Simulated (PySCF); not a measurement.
## Run report: H2, geometry relaxation

The run: geometry relaxation of H2. Method and program: RKS PBE0-D4/def2-TZVP, density fitting (PySCF 2.14.0).

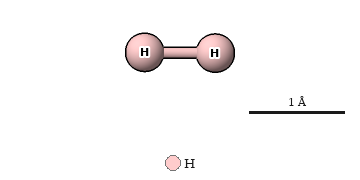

Fig. 1: The starting structure (ball-and-stick view, seen on its broad side).

### Input
```python
import json, numpy as np
from pyscf import gto, scf, dft, mp, cc
EV, BOHR = 27.211386245988, 0.529177210903
mol = gto.M(atom="""
H 1.174586 0.066733 -1.479458
H 1.444417 -0.608497 -1.307797
""", basis="def2-tzvp", charge=0, spin=0, max_memory=7225, verbose=0)
def mean_field(mol, dm=None):
    mf = dft.RKS(mol, xc="pbe0").density_fit()
    mf.conv_tol = 1e-9; mf.grids.level = 4
    mf.kernel(dm0=dm)
    if not mf.converged: mf = mf.newton().run(mf.mo_coeff, mf.mo_occ)
    assert mf.converged
    return mf
def d4(mol):
    from pyscf.dispersion.dftd4 import DFTD4Dispersion
    real = gto.M(atom=[(mol.atom_pure_symbol(i), mol.atom_coord(i)) for i in range(2)], unit='B', charge=mol.charge, spin=None, basis='def2-svp', verbose=0)
    r = DFTD4Dispersion(real, xc="pbe0", atm=True).get_dispersion(grad=True); return r["energy"], r["gradient"]
def energy_and_gradient(mol, dm=None):
    mf = mean_field(mol, dm); e, g = d4(mol)
    return mf, (mf.e_tot + e) * EV, (mf.nuc_grad_method().kernel()[:2] + g) * EV / BOHR
out = {}
# rational-function steps on a BFGS-updated Hessian; the first Hessian (eV/A^2) comes from GFN2-xTB
H = np.load("h0.npy"); x = mol.atom_coords(unit="A").ravel(); dm = old = None; trust = 0.2; steps = []
for it in range(90):
    mol.set_geom_(x.reshape(-1, 3), unit="A"); mf, e, g = energy_and_gradient(mol, dm); g = g.ravel(); dm = mf.make_rdm1()
    print(f"relax step {it + 1}: E = {e:.6f} eV, largest force component {abs(g).max():.4f} eV/A", flush=True); steps.append([e, x.reshape(-1, 3).tolist(), (-g).reshape(-1, 3).tolist()])
    if abs(g).max() < 0.008: out['converged'] = True; break
    if old is not None:
        s, z = x - old[0], g - old[1]
        if s @ z > 1e-8: H = H + np.outer(z, z) / (s @ z) - np.outer(H @ s, H @ s) / (s @ H @ s)
        trust = max(0.03, trust / 2) if e > old[2] + 1e-4 else min(0.35, trust * 1.3)
    w, V = np.linalg.eigh(H); w = np.maximum(abs(w), 0.08); f = V.T @ g; M = np.diag(np.append(w, 0.0)); M[-1, :-1] = M[:-1, -1] = f
    dx = V @ (-f / (w - np.linalg.eigvalsh(M)[0])); big = np.linalg.norm(dx.reshape(-1, 3), axis=1).max(); dx *= min(1, trust / big)
    old = (x, g, e); x = x + dx
out.update(energy=e, forces=steps[-1][2], positions=steps[-1][1], steps=steps)
out['s2'] = mf.spin_square()[0]; out['nelec'] = mol.nelec
print(f"Total energy {out['energy']:.6f} eV, <S^2> {out['s2']:.4f}")
json.dump(out, open("out.json", "w"), default=float)
```

Command:
```bash
OMP_NUM_THREADS=4 python run.py
```

### The program's output
```
relax step 1: E = -31.790778 eV, largest force component 0.0358 eV/A
relax step 2: E = -31.790799 eV, largest force component 0.0045 eV/A
Total energy -31.790799 eV, <S^2> 0.0000
```

### Trajectory as extended XYZ (Å, eV, eV/Å), 2 frames, from step=1 to step=2
```
2
Properties=species:S:1:pos:R:3:forces:R:3 step=1 energy=-31.79078
H     1.1746    0.0667   -1.4795    0.0143  -0.0358   0.0091
H     1.4444   -0.6085   -1.3078   -0.0143   0.0358  -0.0091
2
Properties=species:S:1:pos:R:3:forces:R:3 step=2 energy=-31.79080
H     1.1748    0.0662   -1.4793   -0.0018   0.0045  -0.0012
H     1.4442   -0.6079   -1.3079    0.0018  -0.0045   0.0012
```

### Results in brief

```csv
quantity,value
outcome,converged
total energy,−31.7908 eV
largest force (length of the vector) at the end,0.005 eV/Å
hardware,"4 threads of Arm Neoverse V1, 23 GiB of memory available, shared host"
wall time,1 s (CPU time 1.2 s)
peak memory,0.17 GiB
```
